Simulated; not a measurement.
**Frequency calculation, with input and output: AlH2O**

- system: AlH2O, multiplicity 2, SMILES [O][AlH2]
- method: MP2/aug-cc-pVDZ, UHF

The geometry was optimised with MP2/aug-cc-pVDZ. Figures and captions count atoms from 1; the log counts them from 0 in places.

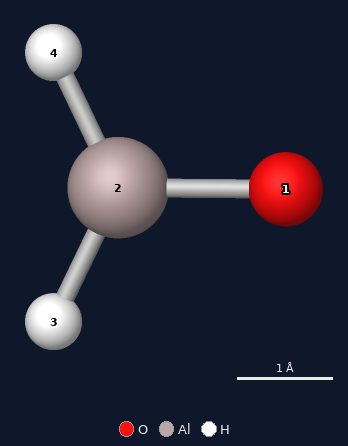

Figure 1. The structure (ball-and-stick view, seen on its broad side; atoms are numbered from 1 in the order of the input). Sticks mark near contacts. Bond lengths as drawn: Al–H 1.58 Å and Al–O 1.78 Å.

Summary

- outcome: converged
- total energy: −318.160146 hartree
- SCF energy: −317.937368 hartree
- MP2 energy: −318.160146 hartree
- correlation energy: −0.222778 hartree
- basis functions: 68
- largest force: 0.001 eV/Å
- ⟨S²⟩: 0.759
- SCF solution under orbital rotations: stable
- zero-point energy: 0.014994 hartree
- wavenumbers, lowest and highest: 459 and 1997 cm⁻¹
- hardware: 1 thread of Intel Xeon (Granite Rapids), 16 GiB of memory available, shared host
- wall time: 14 s
- peak memory: 0.17 GiB

The input
```yaml
basis:
  gaussian: {orbitals: aug-cc-pVDZ}
crystal:
  periodic: [false, false, false]
  atoms:
    - symbol: O
      position_ang: [0.063758, -0.876259, 1.434753]
    - symbol: Al
      position_ang: [0.010848, 0.037343, -0.092864]
    - symbol: H
      position_ang: [-1.149159, -0.354029, -1.086154]
    - symbol: H
      position_ang: [1.129953, 1.132545, -0.276035]
magnetization: {spin_polarized: true, initial_magnetization: 1}
correlation: {method: mp2}
phonons: {temperatures: {t_min: 298.15, t_max: 298.15, t_step: 1}}
```

Launched with:
```bash
dft run in.yaml --threads 1 --pin off --max-ram 3480MiB --events-out events.jsonl --progress --plain --runs-dir runs
```

The program's output
```
Functional definition: HF
  name "HF"
  exchange = exact_x
  correlation = 0
these checks for a lower state are left out or cut short: cluster_reference
696 factors; integrals over basis functions are off by at most 3.4e-4 eV
mean field evaluation 1: about -8639.4211 eV, gradient 3.9e1 eV
mean field evaluation 2: about -8639.4214 eV, gradient 3.9e1 eV
mean field evaluation 4: about -8649.5807 eV, gradient 9.5e0 eV
mean field evaluation 8: about -8651.5151 eV, gradient 2.5e-1 eV
mean field evaluation 16: about -8647.2648 eV, gradient 1.8e1 eV
mean field evaluation 32: about -8651.5152 eV, gradient 5.2e-2 eV
mean field evaluation 64: about -8645.4247 eV, gradient 8.0e0 eV
mean field -8651.51652427 eV, -317.9373680582 hartree, gradient 2.6e-6 eV, S^2 0.758938; 9 other end points of the search recorded, 0 dependent functions left out
6 core orbitals not correlated: weight in the atoms' cores, before any rotation towards them, 1.000 or more for the frozen orbitals, at most 0.000 for the correlated occupied ones
reference -8651.51652427 eV, -317.9373680582 hartree; 6, 5 occupied and 56, 57 virtual orbitals, 696 factors
second order -6.06210043 eV of doubles, -0.00000000 eV of singles
the calculation of the forces begins
mean field evaluation 96: about -8651.5163 eV, gradient 4.8e-3 eV
these checks for a lower state are left out or cut short: starts, cluster_reference, orbital_swaps, neighbouring_geometries, increment
696 factors; integrals over basis functions are off by at most 3.4e-4 eV
mean field -8651.51585733 eV, -317.9373435487 hartree, gradient 1.8e-6 eV, S^2 0.758947; 0 other end points of the search recorded, 0 dependent functions left out
[... from here on the field's lines of each further geometry are left out, up to the last ...]
6 core orbitals not correlated: weight in the atoms' cores, before any rotation towards them, 1.000 or more for the frozen orbitals, at most 0.000 for the correlated occupied ones
reference -8651.51657036 eV, -317.9373697522 hartree; 6, 5 occupied and 56, 57 virtual orbitals, 696 factors
second order -6.06203442 eV of doubles, -0.00000000 eV of singles
the calculation of the forces begins
these checks for a lower state are left out or cut short: starts, cluster_reference, orbital_swaps, neighbouring_geometries, increment
696 factors; integrals over basis functions are off by at most 3.4e-4 eV
mean field -8651.51643724 eV, -317.9373648600 hartree, gradient 9.3e-6 eV, S^2 0.758937; 0 other end points of the search recorded, 0 dependent functions left out
6 core orbitals not correlated: weight in the atoms' cores, before any rotation towards them, 1.000 or more for the frozen orbitals, at most 0.000 for the correlated occupied ones
reference -8651.51643724 eV, -317.9373648600 hartree; 6, 5 occupied and 56, 57 virtual orbitals, 696 factors
second order -6.06216779 eV of doubles, -0.00000000 eV of singles
the calculation of the forces begins
Total energy: -8657.57862469 eV, -318.1601461399 hartree
Atom 0 at     0.063758    -0.876259     1.434753 Å, force     0.000054     0.000254    -0.000619 eV/Å
Atom 1 at     0.010848     0.037343    -0.092864 Å, force    -0.000247    -0.000025     0.000742 eV/Å
Atom 2 at    -1.149159    -0.354029    -1.086154 Å, force     0.000077    -0.000127    -0.000068 eV/Å
Atom 3 at     1.129953     1.132545    -0.276035 Å, force     0.000116    -0.000102    -0.000054 eV/Å
Dipole moment:    -0.011171     0.193676    -0.323969 e Å
Vibrations: 459.22 630.36 714.11 796.68 1984.54 1996.79 cm⁻¹, zero-point energy 0.408014 eV
Checks for a lower state left out: cluster_reference
```

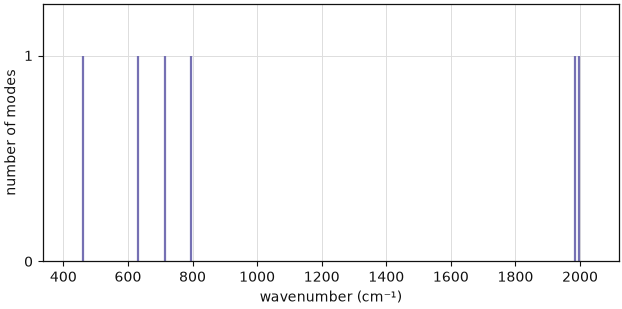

Figure 2. Harmonic vibrational wavenumbers from the force constants; neighbouring modes closer than 7 cm⁻¹ are counted in one stick. 6 modes from 459 to 1997 cm⁻¹, none imaginary.
